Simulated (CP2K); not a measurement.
**AlBH2OF2 (SMILES O[B](F)[AlH][F]) at B3LYP/6-31G(d) (spherical functions)**

What is the energy change on altering one bond length of AlBH2OF2 at B3LYP/6-31G* (spherical functions)? 

The calculation is run with CP2K 2026.2.

7 further runs of the same task are left out: 1 that didn't finish, 6 set aside as unsound or not needed. Runs told in other sessions of the task aren't counted.

## (1) The structure to begin with

AlBH2OF2: 7 atoms, total charge 0, spin state singlet. SMILES: `O[B](F)[AlH][F]`. The shape is that of a PBE0-D4/def2-TZVP optimisation. This is one conformer, not always the lowest.

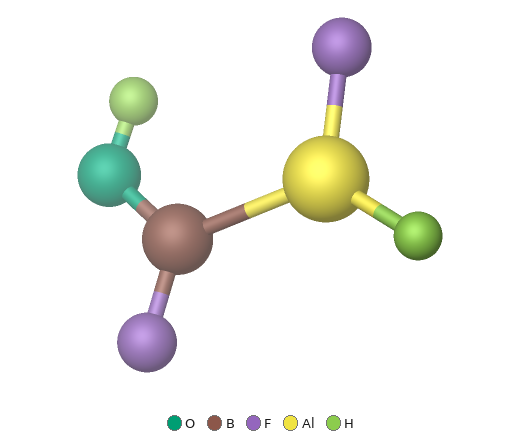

The structure, seen from a chosen angle (oxygen teal, boron brown, fluorine purple, aluminium yellow, hydrogen green).

## (2) A single-point energy at B3LYP/6-31G(d) (spherical functions)

Input file molecule.xyz:

```xyz
7

O      0.462300    -0.166500     1.769000
B      0.511800    -0.675600     0.519100
F      1.170800    -1.824800     0.394500
Al    -0.411500     0.301600    -1.162100
F     -1.152700     1.713100    -0.697800
H     -0.019900     0.662300     1.825000
H     -0.499600    -0.078200    -2.693300
```

Input file molecule.inp:

```
&GLOBAL
   PROJECT_NAME molecule
   RUN_TYPE ENERGY
   PRINT_LEVEL MEDIUM
&END

&FORCE_EVAL
   METHOD QS
   &DFT
      BASIS_SET_FILE_NAME ./6_31gs.basis
      POTENTIAL_FILE_NAME POTENTIAL
      CHARGE 0
      MULTIPLICITY 1
      &QS
         METHOD GAPW
         EPS_DEFAULT 1.0E-10
      &END
      &MGRID
         CUTOFF 280
         REL_CUTOFF 50
         NGRIDS 4
      &END
      &POISSON
         PERIODIC NONE
         POISSON_SOLVER MULTIPOLE
      &END
      &SCF
         SCF_GUESS ATOMIC
         EPS_SCF 1.0E-07
         MAX_SCF 100
         ADDED_MOS 5
         &DIAGONALIZATION
            ALGORITHM STANDARD
         &END
         &MIXING
            METHOD DIRECT_P_MIXING
            ALPHA 0.4
         &END
      &END
      &XC
         &XC_FUNCTIONAL
            &HYB_GGA_XC_B3LYP
            &END
         &END
         &HF
            FRACTION 0.2
            &SCREENING
               EPS_SCHWARZ 1.0E-10
               SCREEN_ON_INITIAL_P F
            &END
            &INTERACTION_POTENTIAL
               POTENTIAL_TYPE COULOMB
            &END
            &MEMORY
               MAX_MEMORY 1050
            &END
         &END
      &END
      &PRINT
         &MOMENTS
            PERIODIC F
            REFERENCE COM
            MAX_MOMENT 1
         &END
         &MO ON
            ENERGIES T
            OCCUPATION_NUMBERS T
            NDIGITS 6
            &EACH
               QS_SCF 0
            &END
            ADD_LAST NUMERIC
         &END
         &LOWDIN ON
         &END
         &HIRSHFELD OFF
         &END
      &END
   &END
   &SUBSYS
      &CELL
         ABC [angstrom] 9.3 10.5 11.5
         PERIODIC NONE
      &END
      &TOPOLOGY
         COORD_FILE_NAME molecule.xyz
         COORD_FILE_FORMAT XYZ
         &CENTER_COORDINATES
         &END
      &END
      &KIND O
         BASIS_SET 6-31Gs
         POTENTIAL ALL
         LEBEDEV_GRID 194
         RADIAL_GRID 100
      &END
      &KIND B
         BASIS_SET 6-31Gs
         POTENTIAL ALL
         LEBEDEV_GRID 194
         RADIAL_GRID 100
      &END
      &KIND F
         BASIS_SET 6-31Gs
         POTENTIAL ALL
         LEBEDEV_GRID 194
         RADIAL_GRID 100
      &END
      &KIND Al
         BASIS_SET 6-31Gs
         POTENTIAL ALL
         LEBEDEV_GRID 194
         RADIAL_GRID 100
      &END
      &KIND H
         BASIS_SET 6-31Gs
         POTENTIAL ALL
         LEBEDEV_GRID 194
         RADIAL_GRID 100
      &END
   &END
&END
```

On the command line:

```
$ OMP_NUM_THREADS=1 cp2k.psmp molecule.inp > molecule.out
```

What it wrote:

```text
CP2K| version string:                                       CP2K version 2026.2
[...]
 GLOBAL| Method name                                                        CP2K
[...]
 GLOBAL| Run type                                                         ENERGY
[...]
 DFT| Spin restricted Kohn-Sham (RKS) calculation                            RKS
 DFT| Multiplicity                                                             1
[...]
 DFT| Charge                                                                   0
[...]
 FUNCTIONAL| HYB_GGA_XC_B3LYP:
[...]
 QS| Method:                                                                GAPW
[...]
 QS| Density cutoff [a.u.]:                                                140.0
[...]
 QS| Relative density cutoff [a.u.]:                                        25.0
[...]
                             - Atoms:                                          7
[...]
                             - Spherical basis functions:                     78
[...]
 Number of electrons:                                                         46
[...]
     1 P_Mix/Diag. 0.40E+00    6.0     0.68535935      -543.8946082984 -5.44E+02
[...]
    15 DIIS/Diag.  0.98E-07    1.6     0.00000004      -543.5491029976  1.14E-13
  *** SCF run converged in    15 steps ***
[...]
  Overlap energy of the core charge distribution:               0.00000924113101
  Self energy of the core charge distribution:               -407.05245156797821
  Core Hamiltonian energy:                                   -153.90759031759612
  Hartree energy:                                              96.82182803404463
  Exchange-correlation energy:                                -14.13234506327755
  Hartree-Fock Exchange energy:                               -10.25371477647962
[...]
                     Mulliken Population Analysis
 #  Atom  Element  Kind  Atomic population                           Net charge
       1     O        1          8.526983                             -0.526983
       2     B        2          4.618984                              0.381016
       3     F        3          9.250880                             -0.250880
       4     Al       4         12.480839                              0.519161
       5     F        3          9.458372                             -0.458372
       6     H        5          0.560906                              0.439094
       7     H        5          1.103036                             -0.103036
 # Total charge                             46.000000                 -0.000000
[...]
  Dipole moment [Debye]
    X= -0.3777129E+00 Y=  0.5933959E+00 Z= -0.6563809E-01  Total=      0.7064660
 ENERGY| Total FORCE_EVAL ( QS ) energy [hartree]           -543.549102997633099
[...]
```

It took 30 s on 1 thread of Arm Neoverse V1, shared host; peak memory 0.64 GiB.

## (3) The distorted shape at the same level

Input file mol.inp:

```
&GLOBAL
   PROJECT mol
   RUN_TYPE ENERGY
   PRINT_LEVEL MEDIUM
&END GLOBAL
&FORCE_EVAL
   METHOD QUICKSTEP
   &DFT
      BASIS_SET_FILE_NAME ./6_31gs.basis
      POTENTIAL_FILE_NAME POTENTIAL
      &QS
         METHOD GAPW
         EPS_DEFAULT 1.0E-10
      &END QS
      &MGRID
         CUTOFF 280
         REL_CUTOFF 50
         NGRIDS 4
      &END MGRID
      &POISSON
         PERIODIC NONE
         POISSON_SOLVER MULTIPOLE
      &END POISSON
      &SCF
         SCF_GUESS ATOMIC
         EPS_SCF 1.0E-07
         MAX_SCF 80
         ADDED_MOS 10
         &DIAGONALIZATION
            ALGORITHM STANDARD
         &END DIAGONALIZATION
         &MIXING
            METHOD DIRECT_P_MIXING
            ALPHA 0.4
         &END MIXING
      &END SCF
      &XC
         &XC_FUNCTIONAL
            &HYB_GGA_XC_B3LYP
            &END HYB_GGA_XC_B3LYP
         &END XC_FUNCTIONAL
         &HF
            FRACTION 0.2
            &SCREENING
               EPS_SCHWARZ 1.0E-10
            &END SCREENING
            &MEMORY
               MAX_MEMORY 1050
            &END MEMORY
         &END HF
      &END XC
      &PRINT
         &MOMENTS
            PERIODIC F
            REFERENCE COM
            MAX_MOMENT 1
         &END MOMENTS
         &MO ON
            ENERGIES T
            OCCUPATION_NUMBERS T
            NDIGITS 6
            &EACH
               QS_SCF 0
            &END EACH
            ADD_LAST NUMERIC
         &END MO
         &LOWDIN ON
         &END LOWDIN
         &HIRSHFELD OFF
         &END HIRSHFELD
         &MO_MOLDEN ON
            NDIGITS 8
         &END MO_MOLDEN
      &END PRINT
   &END DFT
   &SUBSYS
      &CELL
         ABC 9.3 10.5 12.7
         PERIODIC NONE
      &END CELL
      &COORD
         O      0.532780     0.137339     2.993956
         B      0.582280    -0.371761     1.744056
         F      1.241280    -1.520961     1.619456
         Al    -0.341020     0.605439     0.062856
         F     -1.082220     2.016939     0.527156
         H      0.050580     0.966139     3.049956
         H     -0.499600    -0.078200    -2.693300
      &END COORD
      &TOPOLOGY
         &CENTER_COORDINATES
         &END CENTER_COORDINATES
      &END TOPOLOGY
      &KIND O
         BASIS_SET 6-31Gs
         POTENTIAL ALL
         LEBEDEV_GRID 194
         RADIAL_GRID 100
      &END KIND
      &KIND B
         BASIS_SET 6-31Gs
         POTENTIAL ALL
         LEBEDEV_GRID 194
         RADIAL_GRID 100
      &END KIND
      &KIND F
         BASIS_SET 6-31Gs
         POTENTIAL ALL
         LEBEDEV_GRID 194
         RADIAL_GRID 100
      &END KIND
      &KIND Al
         BASIS_SET 6-31Gs
         POTENTIAL ALL
         LEBEDEV_GRID 194
         RADIAL_GRID 100
      &END KIND
      &KIND H
         BASIS_SET 6-31Gs
         POTENTIAL ALL
         LEBEDEV_GRID 194
         RADIAL_GRID 100
      &END KIND
   &END SUBSYS
&END FORCE_EVAL
```

On the command line:

```
$ OMP_NUM_THREADS=1 cp2k.psmp -i mol.inp -o mol.out
```

What it wrote:

```text
CP2K| version string:                                       CP2K version 2026.2
[...]
 GLOBAL| Method name                                                        CP2K
[...]
 GLOBAL| Run type                                                         ENERGY
[...]
 DFT| Spin restricted Kohn-Sham (RKS) calculation                            RKS
 DFT| Multiplicity                                                             1
[...]
 DFT| Charge                                                                   0
[...]
 FUNCTIONAL| HYB_GGA_XC_B3LYP:
[...]
 QS| Method:                                                                GAPW
[...]
 QS| Density cutoff [a.u.]:                                                140.0
[...]
 QS| Relative density cutoff [a.u.]:                                        25.0
[...]
                             - Atoms:                                          7
[...]
                             - Spherical basis functions:                     78
[...]
 Number of electrons:                                                         46
[...]
     1 P_Mix/Diag. 0.40E+00    6.0     0.71596330      -543.7774555232 -5.44E+02
[...]
    19 DIIS/Diag.  0.26E-07    1.7     7.8377E-09      -543.4439598377  0.00E+00
  *** SCF run converged in    19 steps ***
[...]
  Overlap energy of the core charge distribution:               0.00000923532840
  Self energy of the core charge distribution:               -407.05245156797821
  Core Hamiltonian energy:                                   -154.15746548175954
  Hartree energy:                                              97.09935693016212
  Exchange-correlation energy:                                -14.02643451741379
  Hartree-Fock Exchange energy:                               -10.21635391621178
[...]
                     Mulliken Population Analysis
 #  Atom  Element  Kind  Atomic population                           Net charge
       1     O        1          8.515753                             -0.515753
       2     B        2          4.579731                              0.420269
       3     F        3          9.237357                             -0.237357
       4     Al       4         12.521905                              0.478095
       5     F        3          9.438508                             -0.438508
       6     H        5          0.556267                              0.443733
       7     H        5          1.150478                             -0.150478
 # Total charge                             46.000000                  0.000000
[...]
  Dipole moment [Debye]
    X= -0.5134808E-01 Y=  0.9514990E+00 Z=  0.2532905E+01  Total=      2.7062142
 ENERGY| Total FORCE_EVAL ( QS ) energy [hartree]           -543.443959837719945
[...]
```

It took 38 s on 1 thread of Arm Neoverse V1, shared host; peak memory 0.67 GiB.

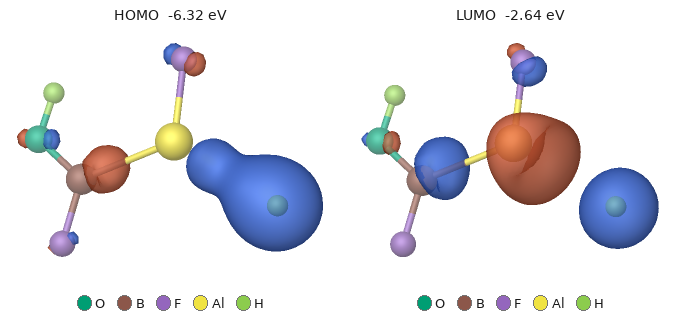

Frontier orbitals of this run, surfaces at ±0.2 Å^-3/2.

## (4) What came out

At B3LYP/6-31G* (spherical functions):

```
                                                          quantity          value
                                         first shape: total energy  -543.54910 Eh
                                        first shape: dipole moment         0.71 D
                                          first shape: HOMO energy       -7.42 eV
                                          first shape: LUMO energy       -2.00 eV
                                        first shape: HOMO–LUMO gap        5.41 eV
                                     distorted shape: total energy  -543.44396 Eh
                                    distorted shape: dipole moment         2.71 D
                                      distorted shape: HOMO energy       -6.32 eV
                                      distorted shape: LUMO energy       -2.64 eV
                                    distorted shape: HOMO–LUMO gap        3.68 eV
energy change with the Al4–H7 bond stretched from 1.580 to 2.844 Å       2.861 eV
```

**Reading.** With the Al4–H7 bond stretched from 1.580 to 2.844 Å the energy rises by 2.86 eV (276 kJ/mol). The first shape isn't relaxed at this level, so the change isn't measured from a minimum. A restricted reference can't describe the breaking bond well at this length.
